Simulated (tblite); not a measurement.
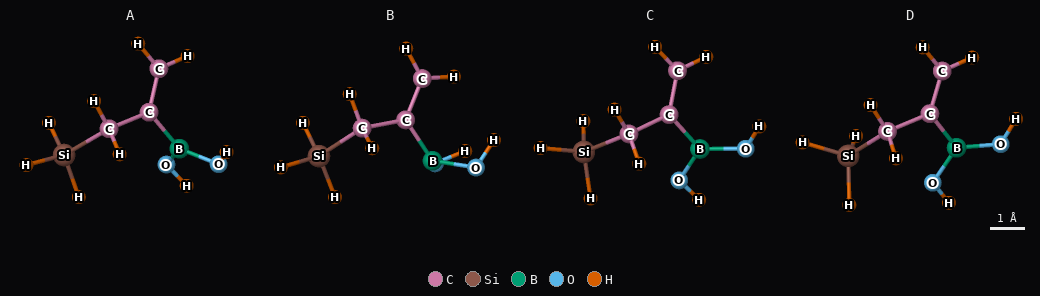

4 geometries from one relaxation of C$_{3}$H$_{9}$BO$_{2}$Si, in shuffled order. Style: ball-and-stick. Shown at a tilt.

Method: tblite 0.8.0, GFN2-xTB geometry optimisation, gas phase. 

Put them in the order of the run, from the start to the converged end.

Answer. B, A, C, D. They are steps 0, 42, 96, 180, at +2.133 eV, +0.124 eV, +0.055 eV relative to the last. The atom that moves furthest after the best rigid fit is an H atom (1.95 Å). By element the largest moves are H 1.95 Å, O 1.37 Å, C 0.51 Å, B 0.44 Å, Si 0.40 Å. Near-neighbour distances that change, for instance: O–Si 3.888 → 2.723 Å, B–O 1.491 → 1.351 Å, B–O 1.466 → 1.360 Å, C–Si 1.845 → 1.913 Å. Among the angles between lasting bonds that change: C–B–O 113.2° → 125.4°, B–O–H 105.2° → 115.5°, B–O–H 106.9° → 115.7°. Among other motions, groups turn about C–Si by about 50°. Over 180 geometry steps the energy falls by 2.133 eV.

Time and hardware: the GFN2-xTB geometry optimisation behind this (16 atoms in its input) took 1.2 s of wall time on one thread of Arm Neoverse V1, with a peak memory of 0.18 GiB. The host was shared with other jobs, which can slow a run.
